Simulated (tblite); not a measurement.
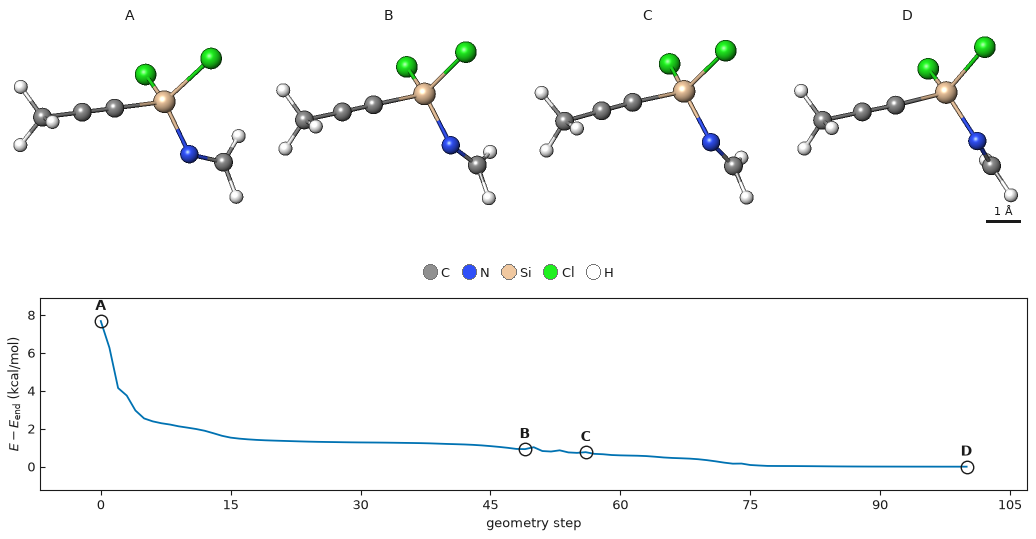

Frames of a relaxation of C$_{4}$H$_{5}$Cl$_{2}$NSi, marked on the history of the run. The picture is a ball-and-stick view, seen at a tilt.

Theory: GFN2-xTB geometry optimisation, gas phase in tblite. 

### Describe the path.

The energy falls by 7.68 kcal/mol in 100 geometry steps. The atom that moves furthest after the best rigid fit is an H atom (1.21 Å). By element the largest moves are H 1.21 Å, N 0.56 Å, Cl 0.41 Å, Si 0.32 Å, C 0.30 Å. Among the contacts that change: Cl–Si 2.115 → 2.039 Å, Cl–Si 2.078 → 2.017 Å, C–N 1.300 → 1.248 Å, C–H 1.131 → 1.089 Å. Among the angles between lasting bonds that change: C–N–Si 123.5° → 133.9°, H–C–H 121.9° → 116.5°, H–C–H 104.3° → 109.1°. Among other motions, groups turn about N–Si by about 55°. From step 0 to 49: an H atom moves most (0.59 Å), energy −6.76 kcal/mol. From step 49 to 56: an H atom moves most (0.29 Å), energy −0.16 kcal/mol. From step 56 to 100: an H atom moves most (0.43 Å), energy −0.77 kcal/mol.

```tsv
step	E − E(0), kcal/mol
0	0.00
1	-1.41
2	-3.53
3	-3.93
4	-4.72
5	-5.14
6	-5.29
7	-5.39
8	-5.46
9	-5.55
10	-5.62
15	-6.15
19	-6.29
24	-6.36
29	-6.40
34	-6.42
38	-6.45
43	-6.53
48	-6.74
53	-6.82
57	-7.00
62	-7.10
67	-7.24
72	-7.47
76	-7.62
81	-7.65
86	-7.67
91	-7.68
95	-7.68
100	-7.68
```

The GFN2-xTB geometry optimisation behind this (13 atoms in its input) took 1.4 s of wall time on one thread of Arm Neoverse N1, with a peak memory of 0.18 GiB. The host was shared with other jobs.
